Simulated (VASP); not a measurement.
# A VASP study of SiMo3 (PBEsol): structure first, properties next, part 2 of 5

Aim: relax SiMo3, then compute properties on the relaxed cell. The start is a cell from a database of measured crystal structures.

VASP 6.6.1; PBEsol; plane waves and PAW (Si, Mo_sv).

Still holding for the runs below: The k-mesh is coarse for a metal.

So far. Step 2 (Full relaxation (PBEsol)): It ends with forces that vanish by symmetry and a pressure of -0.04 GPa. The volume lies -1.4 % from that of the database's start, which holds the thermal and zero-point expansion of its experiment. The relaxed cell has a = 4.867 Å (conventional setting).

### 3. Second relaxation

A relaxation keeps the plane waves of the cell it began with, so it is repeated from the new cell, on a basis made for it.

File INCAR:

```
SYSTEM = SiMo3
PREC = Accurate
ENCUT = 400
EDIFF = 1E-06
NELM = 100
ISMEAR = 1
SIGMA = 0.2
LREAL = .FALSE.
ALGO = Normal
GGA = PS
NBANDS = 57
LASPH = .TRUE.
LORBIT = 11
LWAVE = .FALSE.
LCHARG = .FALSE.
KPAR = 4
IBRION = 2
NSW = 60
ISIF = 3
EDIFFG = -0.01
```

File POSCAR:

```
SiMo3
1.0
    4.8667063328      0.0000000000      0.0000000000
    0.0000000000      4.8667063328      0.0000000000
    0.0000000000      0.0000000000      4.8667063328
Si Mo
2 6
Direct
    0.0000000000      0.0000000000      0.0000000000
    0.5000000000      0.5000000000      0.5000000000
    0.2500000000      0.0000000000      0.5000000000
    0.5000000000      0.7500000000      0.0000000000
    0.7500000000      0.0000000000      0.5000000000
    0.5000000000      0.2500000000      0.0000000000
    0.0000000000      0.5000000000      0.7500000000
    0.0000000000      0.5000000000      0.2500000000
```

File KPOINTS:

```
Automatic mesh
0
Gamma
4 4 4
0 0 0
```

Potentials, in the order of the species: Si and Mo_sv (PBE family, release 64).

Command:

```console
$ mpirun -np 4 vasp_std
```

Log:

```text
[banner, memory and clock lines left out]
running    4 mpi-ranks, on    1 nodes
 distrk:  each k-point on    1 cores,    4 groups
 distr:  one band on    1 cores,    1 groups

 POSCAR found type information on POSCAR SiMo
 POSCAR found :  2 types and       8 ions
 [... a notice as in an earlier step ...]

 LDA part: xc-table for (Slater+PW92), standard interpolation
 POSCAR, INCAR and KPOINTS ok, starting setup
 FFT: planning ... GRIDC
 FFT: planning ... GRID_SOFT
 FFT: planning ... GRID
 WAVECAR not read
 entering main loop
       N       E                     dE             d eps       ncg     rms          rms(c)
DAV:   1     0.962462492768E+03    0.96246E+03   -0.49056E+04  1172   0.136E+03
DAV:   2    -0.473791193170E+02   -0.10098E+04   -0.97848E+03  1238   0.472E+02
DAV:   3    -0.887368582033E+02   -0.41358E+02   -0.39851E+02  1478   0.867E+01
DAV:   4    -0.895601141643E+02   -0.82326E+00   -0.81580E+00  1392   0.101E+01
DAV:   5    -0.895729344806E+02   -0.12820E-01   -0.12802E-01  1376   0.128E+00    0.472E+01
DAV:   6    -0.853953838999E+02    0.41776E+01   -0.14475E+01  1252   0.172E+01    0.132E+01
DAV:   7    -0.850258228216E+02    0.36956E+00   -0.94259E-01  1424   0.420E+00    0.358E+00
DAV:   8    -0.849658179178E+02    0.60005E-01   -0.12312E-01  1292   0.115E+00    0.595E-01
DAV:   9    -0.849643249922E+02    0.14929E-02   -0.59460E-03  1384   0.324E-01    0.290E-01
DAV:  10    -0.849641534169E+02    0.17158E-03   -0.69562E-04  1387   0.151E-01    0.127E-01
DAV:  11    -0.849641636470E+02   -0.10230E-04   -0.33893E-05  1343   0.275E-02    0.233E-02
DAV:  12    -0.849641611310E+02    0.25160E-05   -0.88387E-06  1358   0.158E-02    0.261E-03
DAV:  13    -0.849641605884E+02    0.54259E-06   -0.22626E-07   837   0.231E-03
   1 F= -.84964161E+02 E0= -.84959380E+02  d E =-.849642E+02
 curvature:   0.00 expect dE= 0.000E+00 dE for cont linesearch  0.000E+00
 trial: gam= 0.00000 g(F)=  0.110E-49 g(S)=  0.107E-03 ort = 0.000E+00 (trialstep = 0.100E+01)
 search vector abs. value=  0.107E-03
 reached required accuracy - stopping structural energy minimisation
```

Wall time 8.8 s (4 MPI ranks of Intel Xeon Platinum 8488C (Sapphire Rapids), shared host); peak memory 0.76 GiB.

From OUTCAR (step 3):

```text
  LATTYP: Found a simple cubic cell.
 ALAT       =     4.8667063328

 Found     10 irreducible k-points:

   ENCUT  =  400.0 eV  29.40 Ry    5.42 a.u.   7.94  7.94  7.94*2*pi/ulx,y,z

   NELECT =      92.0000    total number of electrons

 E-fermi :  12.8275

 k-point     1 :       0.0000    0.0000    0.0000
  band No.  band energies     occupation
    ...
     40      10.6327      2.00000
     41      10.6327      2.00000
     42      10.6327      2.00000
     43      11.2642      2.00000
     44      11.2642      2.00000
     45      14.1328     -0.00000
     46      14.1328     -0.00000
     47      14.1328     -0.00000
     48      14.9782     -0.00000
     49      15.2749     -0.00000
    ...

 k-point     2 :       0.2500    0.0000    0.0000
  band No.  band energies     occupation
    ...
     40      10.5853      2.00000
     41      10.8706      2.00000
     42      10.8706      2.00000
     43      11.3920      2.00000
     44      11.5168      2.00000
     45      13.1464     -0.04661
     46      13.8292     -0.00000
     47      13.8292     -0.00000
     48      14.6433     -0.00000
     49      14.8082     -0.00000
    ...

  Total       -0.0768430     -0.0768430     -0.0768430     -0.0000000      0.0000000      0.0000000
  in kB       -1.0680939     -1.0680939     -1.0680939     -0.0000000      0.0000000      0.0000000
  external PRESSURE =      -1.0680939 kB  Pullay stress =       0.0000000 kB

  energy-cutoff  :      400.00
  volume of cell :      115.27
      direct lattice vectors                 reciprocal lattice vectors
     4.866706333  0.000000000  0.000000000     0.205477777  0.000000000  0.000000000
     0.000000000  4.866706333  0.000000000     0.000000000  0.205477777  0.000000000
     0.000000000  0.000000000  4.866706333     0.000000000  0.000000000  0.205477777

 POSITION                                       TOTAL-FORCE (eV/Angst)
 -----------------------------------------------------------------------------------
      0.00000      0.00000      0.00000         0.000000     -0.000000      0.000000
      2.43335      2.43335      2.43335         0.000000     -0.000000      0.000000
      1.21668      0.00000      2.43335         0.000000      0.000000     -0.000000
      2.43335      3.65003      0.00000         0.000000      0.000000      0.000000
      3.65003      0.00000      2.43335        -0.000000      0.000000     -0.000000
      2.43335      1.21668      0.00000         0.000000     -0.000000      0.000000
      0.00000      2.43335      3.65003        -0.000000      0.000000     -0.000000
      0.00000      2.43335      1.21668        -0.000000     -0.000000      0.000000
 -----------------------------------------------------------------------------------
    total drift:                                0.000000     -0.000000     -0.000000

  FREE ENERGIE OF THE ION-ELECTRON SYSTEM (eV)
  ---------------------------------------------------
  free  energy   TOTEN  =       -84.9641605884 eV

  energy  without entropy=      -84.9498192142  energy(sigma->0) =      -84.95938013

 total charge
# of ion       s       p       d       tot
------------------------------------------
    1        0.711   0.902   0.000   1.613
    2        0.711   0.902   0.000   1.613
    3        2.340   6.211   4.101  12.652
    4        2.340   6.211   4.101  12.652
    5        2.340   6.211   4.101  12.652
    6        2.340   6.211   4.101  12.652
    7        2.340   6.211   4.101  12.652
    8        2.340   6.211   4.101  12.652
--------------------------------------------------
tot         15.464  39.069  24.604  79.137

[... 6 parts as in an earlier step ...]

[... 6 further parts left out ...]
```

Little changed from the start: no atom moved by 0.005 Å and no cell edge by 0.1 %.

Numbers from this step:

* free energy (TOTEN): -84.9642 eV
* energy at zero smearing: -84.9594 eV
* pressure: -0.1068 GPa
* SCF cycles over all ionic steps: 13

It ends with forces that vanish by symmetry and a pressure of -0.11 GPa. The volume moved by under 0.01 %: the run met its threshold at the first step.

### 4. Density, ELF and potential (PBEsol)

A single point on the relaxed cell gives a clean self-consistent state, with density, ELF and potential written out.

INCAR, as its differences from that of step 3:

```diff
@@ -14,7 +14,5 @@
 LWAVE = .FALSE.
-LCHARG = .FALSE.
-KPAR = 4
-IBRION = 2
-NSW = 60
-ISIF = 3
-EDIFFG = -0.01
+LCHARG = .TRUE.
+ISIF = 2
+LELF = .TRUE.
+LVHAR = .TRUE.
```

POSCAR is that of step 3.

KPOINTS is that of step 3.

Command:

```console
$ mpirun -np 4 vasp_std
```

Log:

```text
[banner, memory and clock lines left out]
running    4 mpi-ranks, on    1 nodes
 distrk:  each k-point on    4 cores,    1 groups
 distr:  one band on    1 cores,    4 groups

 POSCAR found type information on POSCAR SiMo
 POSCAR found :  2 types and       8 ions
 [... a notice as in an earlier step ...]

 LDA part: xc-table for (Slater+PW92), standard interpolation
|                                                                             |
|           W    W    AA    RRRRR   N    N  II  N    N   GGGG   !!!           |
|           W    W   A  A   R    R  NN   N  II  NN   N  G    G  !!!           |
|           W    W  A    A  R    R  N N  N  II  N N  N  G       !!!           |
|           W WW W  AAAAAA  RRRRR   N  N N  II  N  N N  G  GGG   !            |
|           WW  WW  A    A  R   R   N   NN  II  N   NN  G    G                |
|           W    W  A    A  R    R  N    N  II  N    N   GGGG   !!!           |
|                                                                             |
|     The number of bands has been changed from the values supplied in        |
|     The orbitals not found in the WAVECAR file will be initialized with     |
|     random numbers, which is usually adequate. For correlated               |
|     calculations, however, you should redo the groundstate calculation.     |
|     I found NBANDS = 57. Now, NBANDS = 60.                                  |
|                                                                             |

 POSCAR, INCAR and KPOINTS ok, starting setup
 FFT: planning ... GRIDC
 FFT: planning ... GRID_SOFT
 FFT: planning ... GRID
 WAVECAR not read
 entering main loop
       N       E                     dE             d eps       ncg     rms          rms(c)
DAV:   1     0.959327710742E+03    0.95933E+03   -0.48868E+04  1208   0.130E+03
DAV:   2    -0.525278267477E+02   -0.10119E+04   -0.97819E+03  1308   0.456E+02
DAV:   3    -0.888667452536E+02   -0.36339E+02   -0.34980E+02  1452   0.825E+01
DAV:   4    -0.895621744590E+02   -0.69543E+00   -0.68815E+00  1456   0.975E+00
DAV:   5    -0.895730218454E+02   -0.10847E-01   -0.10836E-01  1412   0.118E+00    0.472E+01
DAV:   6    -0.853984246014E+02    0.41746E+01   -0.13738E+01  1312   0.163E+01    0.132E+01
DAV:   7    -0.850263937224E+02    0.37203E+00   -0.88012E-01  1460   0.396E+00    0.358E+00
DAV:   8    -0.849658473344E+02    0.60546E-01   -0.10896E-01  1340   0.106E+00    0.602E-01
DAV:   9    -0.849643227370E+02    0.15246E-02   -0.51502E-03  1384   0.303E-01    0.288E-01
DAV:  10    -0.849641530066E+02    0.16973E-03   -0.56278E-04  1420   0.133E-01    0.126E-01
DAV:  11    -0.849641638050E+02   -0.10798E-04   -0.28222E-05  1388   0.257E-02    0.229E-02
DAV:  12    -0.849641611060E+02    0.26990E-05   -0.86480E-06  1328   0.155E-02    0.239E-03
DAV:  13    -0.849641605868E+02    0.51926E-06   -0.15932E-07   684   0.197E-03
   1 F= -.84964161E+02 E0= -.84959380E+02  d E =-.143411E-01
```

Wall time 8.2 s (4 MPI ranks); peak memory 0.51 GiB; 30 s of CPU time.

Parts of OUTCAR (step 4):

```text
 Found     10 irreducible k-points:

   k-points           NKPTS =     10   k-points in BZ     NKDIM =     10   number of bands    NBANDS=     60

   NELECT =      92.0000    total number of electrons

 E-fermi :  12.8275

 k-point     2 :       0.2500    0.0000    0.0000
  band No.  band energies     occupation
    ...
     40      10.5853      2.00000
     41      10.8706      2.00000
     42      10.8706      2.00000
     43      11.3920      2.00000
     44      11.5168      2.00000
     45      13.1464     -0.04661
     46      13.8293     -0.00000
     47      13.8293     -0.00000
     48      14.6433     -0.00000
     49      14.8082     -0.00000
    ...

 k-point     3 :       0.5000    0.0000    0.0000
  band No.  band energies     occupation
    ...
     40      10.2299      2.00000
     41      10.3389      2.00000
     42      10.3389      2.00000
     43      11.1353      2.00000
     44      11.1353      2.00000
     45      13.1390     -0.05005
     46      13.1390     -0.05005
     47      13.8008     -0.00000
     48      13.8008     -0.00000
     49      14.3947     -0.00000
    ...

  Total       -0.0772446     -0.0772446     -0.0772446     -0.0000000      0.0000000      0.0000000
  in kB       -1.0736764     -1.0736764     -1.0736764     -0.0000000      0.0000000      0.0000000
  external PRESSURE =      -1.0736764 kB  Pullay stress =       0.0000000 kB

 POSITION                                       TOTAL-FORCE (eV/Angst)
 -----------------------------------------------------------------------------------
      0.00000      0.00000      0.00000         0.000000     -0.000000     -0.000000
      2.43335      2.43335      2.43335         0.000000     -0.000000     -0.000000
      1.21668      0.00000      2.43335        -0.000000      0.000000     -0.000000
      2.43335      3.65003      0.00000        -0.000000     -0.000000     -0.000000
      3.65003      0.00000      2.43335         0.000000     -0.000000      0.000000
      2.43335      1.21668      0.00000         0.000000     -0.000000      0.000000
      0.00000      2.43335      3.65003         0.000000      0.000000      0.000000
      0.00000      2.43335      1.21668         0.000000     -0.000000     -0.000000
 -----------------------------------------------------------------------------------
    total drift:                                0.000000     -0.000000     -0.000000

  FREE ENERGIE OF THE ION-ELECTRON SYSTEM (eV)
  ---------------------------------------------------
  free  energy   TOTEN  =       -84.9641605868 eV

  energy  without entropy=      -84.9498194839  energy(sigma->0) =      -84.95938022

[... 13 parts as in an earlier step ...]

[... 1 further part left out ...]
```

Numbers from this step:

- SCF cycles: 13
- bands: 60
- pressure: -0.1074 GPa

Valence electrons inside each PAW sphere by angular momentum. Sphere charges, by row:

```
atom  s (e)  p (e)  d (e)  tot (e)
 Si1  0.711  0.902      0    1.613
 Si2  0.711  0.902      0    1.613
 Mo3   2.34  6.211  4.101    12.65
 Mo4   2.34  6.211  4.101    12.65
 Mo5   2.34  6.211  4.101    12.65
 Mo6   2.34  6.211  4.101    12.65
 Mo7   2.34  6.211  4.101    12.65
 Mo8   2.34  6.211  4.101    12.65
```

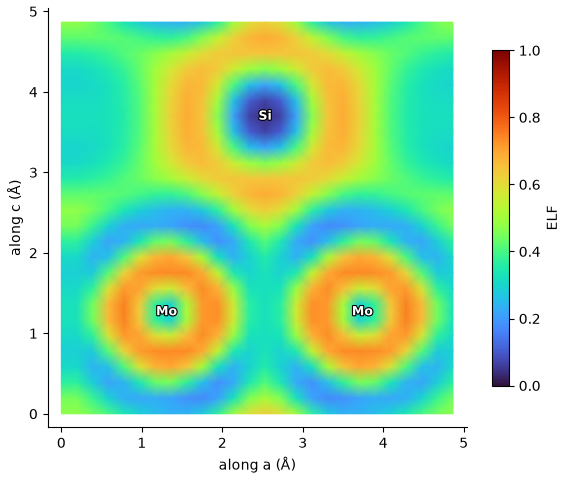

ELF in the ac plane at fractional y = 0.000, with atoms of Si and Mo within 0.2 Å of it. It is the smooth field of the valence electrons, not physical close to the nuclei. The map starts off the cell's origin, so that atoms lie inside it.

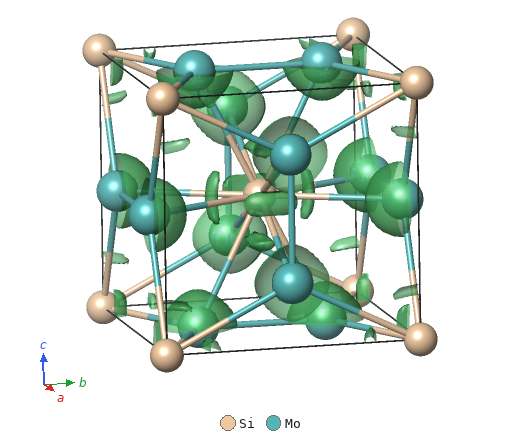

Surface of ELF = 0.67.

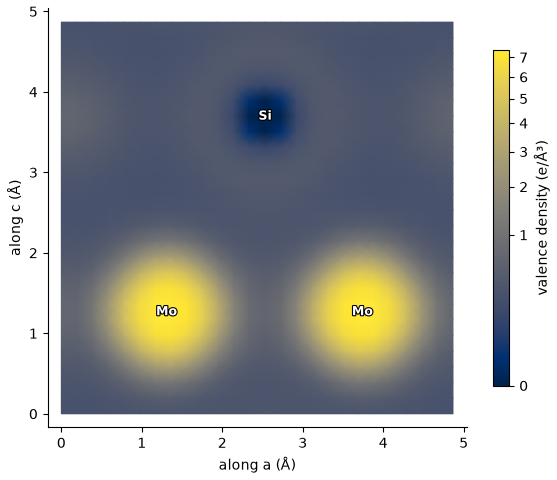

Valence density in the ac plane at fractional y = 0.000, with atoms of Si and Mo within 0.2 Å of it. It is the smooth field of the valence electrons, not physical close to the nuclei. The map starts off the cell's origin, so that atoms lie inside it. The colour scale is stretched toward low values.

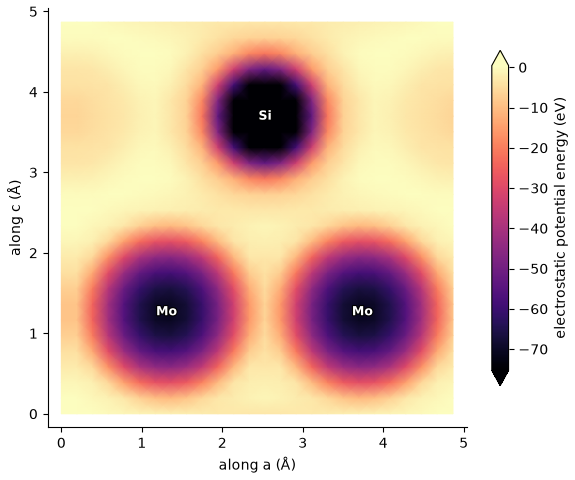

Electrostatic potential energy in the ac plane at fractional y = 0.000, with atoms of Si and Mo within 0.2 Å of it. With pseudopotentials it is smooth inside the atoms' cores, unlike the true potential. The map starts off the cell's origin, so that atoms lie inside it.

In this run the pressure is -0.11 GPa, small enough to go on.

(Part 2 of 5 ends here.)

[Lines on the potential files, build, host, timing and source positions are cut from VASP's logs without a mark.]

[Logs are printed without paths, hosts, clocks, repeated set-up lines and the standing remarks that a program may print on its own settings, such as how far it seeks lower states.]

[Hosts, paths, dates, database ids (printed as entryN), source tags and the programs' standing remarks are cut or masked in the printed files.]

[A measured line is paired with the nearest computed mode of its activity, which favours agreement.]

[In band tables of VASP the shares of atoms and orbitals are scaled to a sum of 1 inside the atoms' spheres.]
